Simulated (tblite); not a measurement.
## Saddle-point search, with input and output: C7H13NO

System: C7H13NO.
Method: GFN2-xTB saddle search (eigenvector following) and harmonic vibrations, gas phase (tblite 0.8.0).

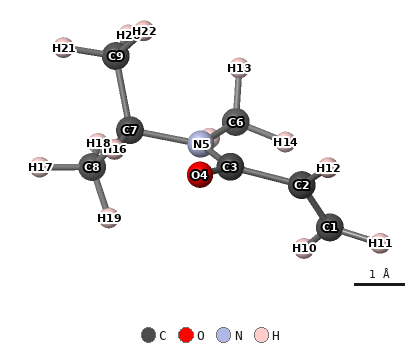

Figure 1. The structure as given in the input (ball-and-stick view, seen at an oblique angle; atoms are numbered from 1 in the order of the input).

## Input
```
{"job": {"xc": "GFN2-xTB", "basis": "xTB", "kind": "saddle"}, "charge": 0, "multiplicity": 1}
C      3.039304    -1.069103     0.323046
C      2.608571     0.180370     0.261398
C      1.235937     0.651243     0.601755
O      1.125885     1.519895     1.453699
N      0.159879     0.086278     0.000821
C      0.224454    -0.749262    -1.174359
C     -1.162547     0.539644     0.425403
C     -2.042484    -0.632348     0.859572
C     -1.846583     1.382703    -0.648927
H      2.380726    -1.901575     0.511954
H      4.082541    -1.309536     0.198005
H      3.310217     0.995216     0.139696
H     -0.020367    -0.173911    -2.072485
H      1.220128    -1.162007    -1.296914
H     -0.487475    -1.569593    -1.082488
H     -0.969460     1.174337     1.296759
H     -2.889457    -0.254670     1.426108
H     -2.428705    -1.182633     0.004146
H     -1.481462    -1.312687     1.495907
H     -2.100559     0.783336    -1.520483
H     -2.763013     1.806250    -0.247318
H     -1.195530     2.198052    -0.955294
```

The first line tells a small driver script what to run in tblite; the rest is the geometry in Å.

Launch command:
```bash
OMP_NUM_THREADS=1 python <driver script> task.json out
```

## Log
```
step      E/eV     max force
  0    -777.92315   0.0544
  1    -777.93764   0.1433
  2    -777.92810   0.0571
  3    -777.93309   0.0441
  4    -777.93912   0.0674
  5    -777.94461   0.0952
  6    -777.94902   0.0819
  7    -777.95272   0.1600
  8    -777.95070   0.0487
  9    -777.95220   0.0602
 10    -777.95364   0.0420
 11    -777.95487   0.0505
 12    -777.95577   0.0837
 13    -777.95656   0.0779
 14    -777.95718   0.1291
 15    -777.95667   0.1630
 16    -777.95733   0.0670
 17    -777.95730   0.1232
 18    -777.95773   0.0348
 19    -777.95814   0.0408
 20    -777.95822   0.0718
 21    -777.95877   0.0398
 22    -777.95906   0.0633
 23    -777.95846   0.1191
 24    -777.95940   0.0222
 25    -777.95926   0.0178
 26    -777.95956   0.0480
 27    -777.95931   0.0114
 28    -777.95956   0.0137
 29    -777.95962   0.0457
 30    -777.95965   0.0070
 31    -777.95978   0.0036
lowest wavenumbers (cm-1): -71.4 4.0 58.2 75.1 172.7 208.0
```

## Trajectory as extended XYZ (Å, eV, eV/Å), 5 of the 12 frames kept, from step=0 to step=31
```
22
Properties=species:S:1:pos:R:3:forces:R:3 step=0 energy=-777.92315
C     3.0393   -1.0691    0.3230   -0.0050   0.0100   0.0100
C     2.6086    0.1804    0.2614    0.0000  -0.0210  -0.0070
C     1.2359    0.6512    0.6018    0.0000  -0.0130   0.0090
O     1.1259    1.5199    1.4537    0.0010  -0.0290   0.0320
N     0.1599    0.0863    0.0008    0.0010   0.0080  -0.0020
C     0.2245   -0.7493   -1.1744    0.0050   0.0110  -0.0020
C    -1.1625    0.5396    0.4254    0.0000   0.0040  -0.0020
C    -2.0425   -0.6323    0.8596    0.0030   0.0010  -0.0030
C    -1.8466    1.3827   -0.6489   -0.0030   0.0020  -0.0020
H     2.3807   -1.9016    0.5120    0.0020   0.0060   0.0500
H     4.0825   -1.3095    0.1980   -0.0060  -0.0120  -0.0100
H     3.3102    0.9952    0.1397   -0.0130  -0.0090  -0.0520
H    -0.0204   -0.1739   -2.0725   -0.0170   0.0040   0.0020
H     1.2201   -1.1620   -1.2969    0.0120   0.0350  -0.0130
H    -0.4875   -1.5696   -1.0825    0.0270  -0.0050   0.0070
H    -0.9695    1.1743    1.2968   -0.0030   0.0050  -0.0010
H    -2.8895   -0.2547    1.4261   -0.0020  -0.0020  -0.0100
H    -2.4287   -1.1826    0.0041    0.0120  -0.0040  -0.0040
H    -1.4815   -1.3127    1.4959    0.0030   0.0060   0.0020
H    -2.1006    0.7833   -1.5205   -0.0080  -0.0010   0.0010
H    -2.7630    1.8062   -0.2473   -0.0010   0.0040   0.0000
H    -1.1955    2.1981   -0.9553   -0.0040   0.0000  -0.0070
22
Properties=species:S:1:pos:R:3:forces:R:3 step=8 energy=-777.95070
C     3.0283   -1.1155    0.3989   -0.0050  -0.0020   0.0060
C     2.5921    0.1225    0.2429    0.0090   0.0020   0.0000
C     1.2358    0.5920    0.6585   -0.0090   0.0130   0.0160
O     1.1413    1.3517    1.6089   -0.0030  -0.0390  -0.0290
N     0.1596    0.1384   -0.0271    0.0130   0.0130   0.0100
C     0.2469   -0.6301   -1.2450    0.0000   0.0040  -0.0020
C    -1.1653    0.5662    0.4115   -0.0010   0.0010  -0.0020
C    -1.9926   -0.6220    0.9028    0.0010  -0.0020  -0.0010
C    -1.9008    1.3446   -0.6768    0.0000   0.0020  -0.0020
H     2.3816   -1.9077    0.7428    0.0170   0.0150   0.0070
H     4.0510   -1.3888    0.1964   -0.0040  -0.0020   0.0020
H     3.2619    0.9190   -0.0547   -0.0190  -0.0220  -0.0050
H     0.0520    0.0006   -2.1177   -0.0090  -0.0030   0.0040
H     1.2388   -1.0603   -1.3475    0.0010   0.0120  -0.0070
H    -0.4850   -1.4377   -1.2272    0.0120   0.0000   0.0020
H    -0.9755    1.2341    1.2589   -0.0010   0.0000  -0.0020
H    -2.8884   -0.2594    1.3995    0.0020  -0.0020  -0.0030
H    -2.2987   -1.2631    0.0785    0.0050   0.0040   0.0050
H    -1.4185   -1.2111    1.6142   -0.0040   0.0070  -0.0040
H    -2.1761    0.6989   -1.5079   -0.0020   0.0040   0.0050
H    -2.8099    1.7719   -0.2622    0.0030   0.0020   0.0000
H    -1.2786    2.1559   -1.0480   -0.0050  -0.0050  -0.0010
22
Properties=species:S:1:pos:R:3:forces:R:3 step=16 energy=-777.95733
C     3.0694   -1.1273    0.4885   -0.0300   0.0300  -0.0010
C     2.5746    0.0670    0.2126    0.0310  -0.0220   0.0040
C     1.2298    0.5333    0.6772   -0.0110   0.0190   0.0220
O     1.1466    1.2214    1.6805   -0.0050  -0.0380  -0.0550
N     0.1525    0.1645   -0.0546    0.0200   0.0110   0.0190
C     0.2437   -0.5856   -1.2827    0.0030  -0.0060  -0.0120
C    -1.1700    0.5800    0.4011    0.0010  -0.0010   0.0000
C    -1.9851   -0.6172    0.8903    0.0000  -0.0040   0.0000
C    -1.9222    1.3624   -0.6727   -0.0010   0.0010  -0.0010
H     2.4817   -1.8833    0.9865    0.0220   0.0360  -0.0180
H     4.0800   -1.3999    0.2318   -0.0060  -0.0010   0.0010
H     3.1791    0.8344   -0.2565   -0.0260  -0.0410   0.0210
H    -0.0480    0.0333   -2.1362    0.0060  -0.0210   0.0220
H     1.2673   -0.9221   -1.4323   -0.0270   0.0080  -0.0010
H    -0.4099   -1.4595   -1.2432    0.0200   0.0230  -0.0010
H    -0.9746    1.2414    1.2526   -0.0010  -0.0010  -0.0010
H    -2.8954   -0.2663    1.3687    0.0020  -0.0020  -0.0020
H    -2.2641   -1.2704    0.0660    0.0020   0.0040   0.0050
H    -1.4121   -1.1891    1.6164   -0.0040   0.0030  -0.0050
H    -2.2334    0.7144   -1.4893    0.0020   0.0030   0.0030
H    -2.8116    1.8084   -0.2356    0.0020  -0.0010  -0.0010
H    -1.2985    2.1603   -1.0692   -0.0020  -0.0020   0.0020
22
Properties=species:S:1:pos:R:3:forces:R:3 step=22 energy=-777.95906
C     3.1272   -1.0881    0.5492   -0.0250   0.0230   0.0000
C     2.5625    0.0446    0.1703    0.0260  -0.0220   0.0010
C     1.2272    0.5067    0.6686    0.0040  -0.0010  -0.0030
O     1.1554    1.1806    1.6807   -0.0010   0.0020   0.0040
N     0.1434    0.1540   -0.0606   -0.0080  -0.0050  -0.0120
C     0.2266   -0.6201   -1.2741   -0.0040  -0.0190  -0.0280
C    -1.1747    0.5718    0.4040   -0.0060   0.0010   0.0000
C    -2.0183   -0.6274    0.8367    0.0050  -0.0050  -0.0040
C    -1.9031    1.4141   -0.6419    0.0040  -0.0050   0.0010
H     2.6091   -1.7959    1.1770    0.0160   0.0280  -0.0190
H     4.1274   -1.3561    0.2504   -0.0020  -0.0010   0.0010
H     3.0950    0.7673   -0.4368   -0.0150  -0.0280   0.0190
H    -0.1540   -0.0456   -2.1239    0.0220  -0.0350   0.0460
H     1.2653   -0.8832   -1.4674   -0.0490   0.0070   0.0000
H    -0.3554   -1.5416   -1.1829    0.0350   0.0520  -0.0090
H    -0.9721    1.1944    1.2829   -0.0040  -0.0050  -0.0070
H    -2.9169   -0.2768    1.3370    0.0020  -0.0030  -0.0010
H    -2.3186   -1.2299   -0.0186    0.0060   0.0100   0.0130
H    -1.4583   -1.2506    1.5305   -0.0090   0.0100  -0.0120
H    -2.2268    0.8062   -1.4843    0.0040   0.0070   0.0080
H    -2.7834    1.8651   -0.1918    0.0010  -0.0020   0.0000
H    -1.2574    2.2106   -1.0047   -0.0030  -0.0070   0.0030
22
Properties=species:S:1:pos:R:3:forces:R:3 step=31 energy=-777.95978
C     3.1394   -1.0758    0.5625   -0.0010   0.0020   0.0000
C     2.5597    0.0399    0.1593    0.0020  -0.0010   0.0000
C     1.2274    0.5044    0.6636    0.0000   0.0000   0.0000
O     1.1591    1.1808    1.6743    0.0000   0.0000   0.0000
N     0.1414    0.1514   -0.0623    0.0000   0.0000   0.0000
C     0.2216   -0.6368   -1.2667    0.0000   0.0000   0.0000
C    -1.1756    0.5692    0.4050    0.0000   0.0000   0.0000
C    -2.0280   -0.6308    0.8157    0.0000   0.0000  -0.0010
C    -1.8952    1.4325   -0.6296    0.0000   0.0000   0.0000
H     2.6371   -1.7666    1.2199    0.0020   0.0030   0.0000
H     4.1363   -1.3462    0.2554    0.0000   0.0000   0.0000
H     3.0759    0.7465   -0.4784   -0.0020  -0.0030   0.0000
H    -0.2052   -0.0905   -2.1103   -0.0010   0.0000   0.0000
H     1.2625   -0.8611   -1.4873    0.0000   0.0000   0.0000
H    -0.3183   -1.5788   -1.1484    0.0000  -0.0010   0.0000
H    -0.9719    1.1773    1.2933    0.0000  -0.0010   0.0000
H    -2.9257   -0.2826    1.3192    0.0000   0.0000   0.0000
H    -2.3293   -1.2167   -0.0500    0.0000   0.0010   0.0000
H    -1.4745   -1.2687    1.5006   -0.0010   0.0000  -0.0010
H    -2.2214    0.8403   -1.4819    0.0000   0.0010   0.0000
H    -2.7732    1.8832   -0.1751    0.0000   0.0000   0.0000
H    -1.2422    2.2289   -0.9788    0.0000   0.0000   0.0010
```

## Summary

```json
{"quantity": "outcome", "value": "converged"}
{"quantity": "total energy", "value": "−777.9598 eV"}
{"quantity": "point group", "value": "C1"}
{"quantity": "hardware", "value": "1 CPU thread, shared host"}
{"quantity": "wall time", "value": "18 s"}
{"quantity": "peak memory", "value": "0.2 GiB"}
```

Hardware: one thread of Arm Neoverse N1. The machine was shared with other jobs.
